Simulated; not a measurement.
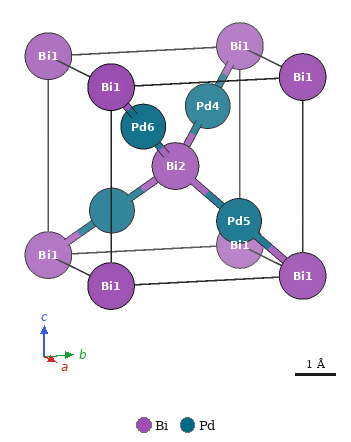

The input geometry (ball-and-stick view of the cell of the calculation, seen slightly off an axis; atoms are numbered from 1 in the order of the input). Near neighbours in the crystal (not all of them lie inside the picture): Bi has 4 Pd at 2.22 Å; Pd has 2 Bi at 2.22 Å.

**BiPd₂: single-point calculation**

The run: single-point calculation of BiPd₂ (Pn-3m, 6 atoms in the cell). Method and program: DFT PBE, scalar-relativistic, plane waves, PAW, no spin polarisation.

The structure was made by swapping elements on the sites of another compound; it need not be a known phase. It belongs to a series of runs on one base structure; here: cuprite type (Pn-3m, No. 224). Figures and captions count atoms from 1; the log counts them from 0 in places.

Input
```yaml
crystal:
  lattice:
    - [5.1157095242, 0.0, 0.0]
    - [0.0, 5.1157095242, 0.0]
    - [0.0, 0.0, 5.1157095242]
  atoms:
    - { symbol: Bi, position: [0.0, 0.0, 0.0] }
    - { symbol: Bi, position: [0.5, 0.5, 0.5] }
    - { symbol: Pd, position: [0.25, 0.25, 0.25] }
    - { symbol: Pd, position: [0.25, 0.75, 0.75] }
    - { symbol: Pd, position: [0.75, 0.75, 0.25] }
    - { symbol: Pd, position: [0.75, 0.25, 0.75] }
basis:
  ecutwfc: 420
kpoints:
  mp_grid: { grid: [4, 4, 4] }
hamiltonian:
  xc: pbe
scf:
  occupations: { method: gaussian, width: 0.1 }
  lower_state_search: "off"
output:
  forces: true
  stress: true
  eigenvalues: true
```

Run on 1 thread of Arm Neoverse V1, 112 GiB of memory available, shared host.

Command:
```bash
dft run input.yaml --threads 1 --pin off --max-ram 2560MiB --backend cpu --events-out ev --progress --plain --runs-dir out
```

Log
```
Engine: dft, aarch64-unknown-linux-gnu
Pseudopotentials: kind: paw
Pseudopotential: Bi, paw, valence charge 15, recommended cutoff 420 eV (normal), Bi.paw
Pseudopotential: Pd, paw, valence charge 18, recommended cutoff 420 eV (normal), Pd.paw
Functional definition: PBE
  parameter kappa = 0.804
  parameter beta = 0.06672455060314922
  exchange = pbe_x(kappa = kappa, mu = beta*pi^2/3)
  correlation = pbe_c(beta = beta)
Crystal: 6 atoms, lattice volume = 133.881 Å³
Basis set: ecut = 420 eV, 2601 PW (Γ), exchange–correlation on 72×72×72 points (8 copies of the dense FFT grid, shifted against one another)
Bands: 62, of which v1, the nominal top of the filled ones, is band 51 counted from 1 (50 counted from 0)
Symmetry: 48 space group operations
Space group: Pn-3m (ITA 224), of the structure as read, at distance tolerance 5.1e-5 Å
k-points: 10 of 64
Non-local potential: Bi, projectors of the file, l = 0: 2, l = 1: 2, l = 2: 2, l = 3: 2
Non-local potential: Pd, projectors of the file, l = 0: 2, l = 1: 2, l = 2: 2, l = 3: 1
PAW form: soft (Blöchl's): semilocal exchange-correlation on the pseudo side does not see the compensation charge
PAW one-centre angular grid: Bi, 590 points (default); XC on 64 Gauss nodes
PAW one-centre angular grid: Pd, 590 points (default); XC on 64 Gauss nodes
Initial density: superposition of atomic densities (neutral atoms: chi_scale 0, normalization atom), corrected by the library's trained network
Initial wavefunctions: pseudopotential atomic-orbital guess
Functional: x = pbe(κ = 0.804, μ = 0.2195149727645171), c = pbe(β = 0.06672455060314922)
SCF iter   1: F=—  HF=-52670.266733 eV  |F-HF|=—  |Δ(HF+E_count)|=         —  Δρ=5.94e-3  dr2=5.52e-2  ethr=1.77e-3  ⟨swp⟩=6.2  Hψ=2532  notcnv=0  defer=20
preconditioner: auto → Resta (q_TF=auto, 2.607 Å⁻¹)  ε∞=4.6  [insulator: Δε(μ)=0.153 eV  Ē_g=14.236 eV  σ=0.100 eV  W_gap=0.65  n_scr=32 (ndim 8)  ℏωp=26.9 eV  f_vac=0.000  D(μ)=2.57/eV (n_scr^D=18)  ε∞_Penn≈4.6]
SCF iter   2: F=—  HF=-52670.260358 eV  |F-HF|=—  |Δ(HF+E_count)|=   6.38e-3  Δρ=3.09e-3  dr2=1.81e-2  ethr=5.41e-5  ⟨swp⟩=1.2  Hψ=722  notcnv=0  defer=21
SCF iter   3: F=—  HF=-52670.256656 eV  |F-HF|=—  |Δ(HF+E_count)|=   3.70e-3  Δρ=6.35e-4  dr2=6.50e-4  ethr=1.77e-5  ⟨swp⟩=2.0  Hψ=831  notcnv=0  defer=13
automatic band count: iteration 3 solves 61 bands in place of 62: the levels show a gap, and the empty bands left out lie too high to hold charge; the band table lists the bands solved (type scf.n_extra_bands for more)
SCF iter   4: F=—  HF=-52670.256634 eV  |F-HF|=—  |Δ(HF+E_count)|=   2.11e-5  Δρ=1.89e-4  dr2=4.07e-5  ethr=6.38e-7  ⟨swp⟩=2.0  Hψ=834  notcnv=0  defer=13
SCF iter   5: F=—  HF=-52670.256657 eV  |F-HF|=—  |Δ(HF+E_count)|=   2.22e-5  Δρ=3.30e-5  dr2=1.18e-6  ethr=3.99e-8  ⟨swp⟩=2.0  Hψ=841  notcnv=0  defer=13
SCF iter   6: F=-52670.256658 eV  HF=-52670.256658 eV  |F-HF|=3.26e-8  |Δ(HF+E_count)|=   1.21e-6  Δρ=6.15e-6  dr2=4.58e-8  ethr=9.80e-11  ⟨swp⟩=10.7  Hψ=3177  notcnv=0
SCF 1 converged in 6 iterations: F = -52670.256658 eV  dr2 = 4.58e-8
  greatest PAW one-centre occupation: 1.000 electrons in one spin orbital (limit 2), on the Pd atom at site 3 (counted from 0), in its partial waves of l = 0
```

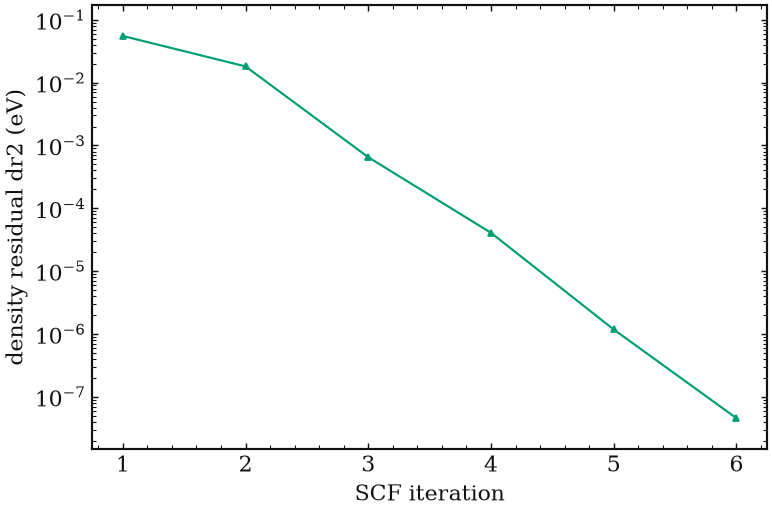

Convergence of the self-consistent field: density residual dr2 against the SCF iteration. The residual falls at every step.

```
SCF converged after 6 iterations
Free energy (F): -52670.256658 eV
Harris-Foulkes:  -52670.256658 eV  (|F-HF|=3.26e-8)
Internal energy: -52670.240269 eV  (E = F + TS)
E sigma→0 (E₀):  -52670.248463 eV
Entropy (-TS):   -0.016389 eV (-2.732 meV/atom)
Fermi energy:    13.840261 eV
--- Per-component energies (eV) ---
  E_band       = -1162.469098
  E_kinetic    = 2714.695869
  E_local      = -13526.629168  (includes V_loc(G=0)·N_el)
  E_nonlocal   = 2007.311379
  E_hartree    = 5351.355889
  E_xc         = -986.444150
  E_vxc        = -1147.332254  (∫ρ·V_xc dr)
  E_paw        = -36344.058071  (= ΣΔE_a)
  E_vpaw       = -1913.241532  (= ΣTr[D̂ρ^β])
  E_aug_tail   = 0.000051  (compensation charges beyond the density's cutoff)
  E_ewald      = -11886.472068
  E_smearing   = -0.016389  (= −TS)
  E_closure    = -0.000000  (closes the sum)
  Σ components = -52670.256658   (vs F -52670.256658, Δ=0.00e0)
--- Forces (eV/Å), atoms counted from 1 ---
  atom   1  Bi     0.00000000    -0.00000000    -0.00000000
  atom   2  Bi    -0.00000000     0.00000000     0.00000000
  atom   3  Pd     0.00000000    -0.00000000     0.00000000
  atom   4  Pd     0.00000000    -0.00000000     0.00000000
  atom   5  Pd     0.00000000    -0.00000000     0.00000000
  atom   6  Pd     0.00000000    -0.00000000    -0.00000000
  max |Σ_I F_I| component: 1.01e-27 eV/Å
--- Stress (GPa, compression-positive) ---
       53.660917      -0.000000       0.000000
        0.000000      53.660917      -0.000000
        0.000000      -0.000000      53.660917
  P = ⅓ Tr σ = 53.6609 GPa (536.609 kbar)
--- Band table (eV; the first three rows and the last of 10) ---
  k-point 0: bands = ["-70.8981", "-70.8959", "-70.8959", "-70.8959", "-37.5171", "-37.4958", "-37.4958", "-37.4958", "-36.3895", "-36.3895", "-36.3785", "-36.3785", "-36.3785", "-36.3762", "-36.3762", "-36.3762", "-10.1743", "-10.1743", "-10.1743", "-9.9012", "-9.9012", "-9.8812", "-9.8812", "-9.8812", "-9.8375", "-9.8375", "-0.1401", "2.5264", "7.2009", "7.2009", "7.2009", "9.1838", "10.0087", "10.0087", "10.2509", "10.2509", "10.2509", "10.4673", "10.4673", "10.4673", "11.0967", "11.0967", "11.1413", "11.1413", "11.1413", "11.8958", "11.8958", "11.8958", "13.3449", "13.3449", "13.3449", "14.5126", "14.5126", "14.5126", "14.8065", "14.8065", "18.7736", "20.0539", "20.0539", "20.0539", "22.4839"]
  k-point 1: bands = ["-70.8978", "-70.8963", "-70.8959", "-70.8959", "-37.5140", "-37.4990", "-37.4958", "-37.4958", "-36.3879", "-36.3875", "-36.3801", "-36.3783", "-36.3783", "-36.3781", "-36.3764", "-36.3764", "-10.1637", "-10.1637", "-10.1344", "-9.9315", "-9.8930", "-9.8930", "-9.8919", "-9.8863", "-9.8469", "-9.8454", "0.1617", "1.9888", "7.5067", "7.5067", "7.7714", "9.4154", "9.6387", "9.6387", "9.7644", "10.0837", "10.3038", "10.4124", "10.4124", "10.4174", "11.0364", "11.1288", "11.1336", "11.1628", "11.1628", "11.6316", "11.8067", "11.8067", "12.5547", "12.7084", "13.8651", "13.8651", "14.5531", "14.5531", "15.4877", "17.6898", "18.8887", "19.6646", "19.6646", "19.8788", "22.5073"]
  k-point 2: bands = ["-70.8970", "-70.8970", "-70.8959", "-70.8959", "-37.5065", "-37.5065", "-37.4958", "-37.4958", "-36.3840", "-36.3840", "-36.3828", "-36.3828", "-36.3779", "-36.3779", "-36.3767", "-36.3767", "-10.1521", "-10.1521", "-10.0350", "-10.0350", "-9.9059", "-9.9059", "-9.8695", "-9.8695", "-9.8655", "-9.8655", "0.9748", "0.9748", "8.1264", "8.1264", "8.7332", "8.7332", "8.8750", "8.8750", "10.0607", "10.0607", "10.2635", "10.2635", "10.4241", "10.4241", "11.0410", "11.0410", "11.2401", "11.2401", "11.2883", "11.2883", "11.6909", "11.6909", "11.9470", "11.9470", "14.1148", "14.1148", "14.7287", "14.7287", "17.0343", "17.0343", "20.4162", "20.4162", "20.5496", "20.5496", "21.2379"]
  k-point 9: bands = ["-70.8974", "-70.8962", "-70.8962", "-70.8962", "-37.5178", "-37.4957", "-37.4957", "-37.4957", "-36.3871", "-36.3871", "-36.3871", "-36.3782", "-36.3782", "-36.3751", "-36.3751", "-36.3751", "-10.1683", "-10.1683", "-10.1683", "-9.9022", "-9.9022", "-9.8882", "-9.8882", "-9.8882", "-9.8316", "-9.8316", "0.1778", "2.2721", "7.4568", "7.4568", "7.4568", "9.9370", "9.9370", "9.9370", "10.1690", "10.1690", "10.3318", "10.3318", "10.3318", "10.8704", "10.8704", "10.8704", "11.1573", "11.1573", "11.1573", "11.2375", "11.2375", "11.2375", "11.8254", "11.8254", "12.4025", "13.4551", "13.4551", "13.4551", "19.4976", "19.4976", "19.4976", "21.2927", "23.1188", "23.1188", "23.4877"]
```

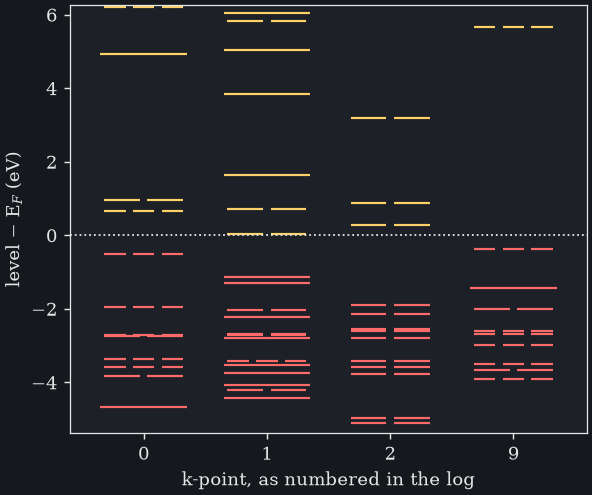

Kohn–Sham levels near the Fermi level (dotted) at the few k-points that the log prints; levels within 0.02 eV of each other stand side by side. The system is metallic on the full mesh.

Key numbers

| quantity | value |
| --- | --- |
| outcome | converged |
| space group (tolerance 0.01 Å) | Pn-3m (224) |
| electrons treated | 102 |
| free energy | −52670.2567 eV |
| Fermi energy | 13.840 eV |
| gap on the k-point mesh | none (metallic) |
| pressure | 53.66 GPa |
| largest force (length of the vector) | under 0.001 eV/Å |
| wall time | 5.5 s |
| peak memory | 0.39 GiB |

Spin–orbit coupling is left out, which matters for Bi. The cell is under a pressure of 54 GPa at this level, so it is not at its equilibrium volume.
